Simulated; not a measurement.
# Single-point calculation, with input and output: AlNH3O (charge +1)

System: AlNH3O, charge +1.
Method: B3LYP/def2-TZVPP, RKS.

The geometry was optimised with r2SCAN/def2-SVP.

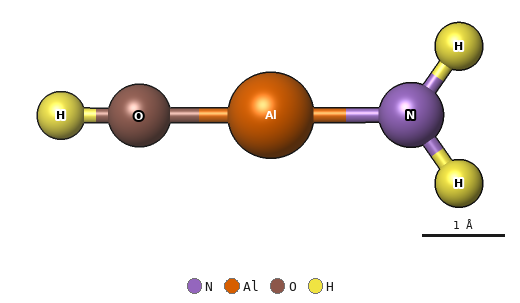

*The structure as given in the input (ball-and-stick view, seen on its broad side). Sticks mark near contacts.*

Bond lengths as drawn: Al–N 1.71 Å, Al–O 1.61 Å, H–N 1.02 Å and H–O 0.96 Å.

### Input
```yaml
crystal:
  periodic: [false, false, false]
  atoms:
    - {symbol: N, position_ang: [-1.058267, 0.189849, -0.825112]}
    - {symbol: Al, position_ang: [0.285821, -0.063635, 0.207780]}
    - {symbol: O, position_ang: [1.545774, -0.300675, 1.175883]}
    - {symbol: H, position_ang: [-1.807942, -0.483476, -0.982459]}
    - {symbol: H, position_ang: [-1.224057, 1.035390, -1.370579]}
    - {symbol: H, position_ang: [2.300772, -0.441553, 1.748387]}
basis:
  gaussian: {orbitals: def2-TZVPP}
total_charge: 1
hamiltonian: {xc: {name: B3LYP}}
```

Machine: 1 thread of Arm Neoverse V1, 24 GiB of memory available, shared host.

Run as:
```bash
dft run molecule.yaml --threads 1 --pin off --max-ram 3480MiB --events-out events.jsonl --progress --plain --runs-dir runs
```

### The program's output
```
Functional definition: B3LYP
  name "B3LYP"
  parameter a0 = 0.2
  parameter ax = 0.72
  parameter ac = 0.81
  exchange = (1 - a0 - ax)*slater_x + ax*b88_x + a0*exact_x
  correlation = (1 - ac)*vwn_rpa_c + ac*lyp_c
776 factors; their error is unknown
mean field evaluation 1: about -10151.0202 eV, gradient 1.3e2 eV
mean field evaluation 2: about -10074.0054 eV, gradient 2.1e2 eV
mean field evaluation 4: about -10178.6416 eV, gradient 2.5e1 eV
mean field evaluation 8: about -10179.7436 eV, gradient 1.9e-1 eV
mean field -10179.74361675 eV, -374.0986778375 hartree, gradient 2.2e-5 eV, S^2 0.000000; 0 other end points of the search recorded, 0 dependent functions left out
reference -10179.74383513 eV, -374.0986858629 hartree; 15, 15 occupied and 131, 131 virtual orbitals, 776 factors
Total energy: -10179.74383513 eV, -374.0986858629 hartree
```

### Results in brief

- outcome: converged
- total energy: −374.098686 hartree
- basis functions: 146
- SCF solution under orbital rotations: stable
- wall time: 3.3 s
- peak memory: 0.2 GiB
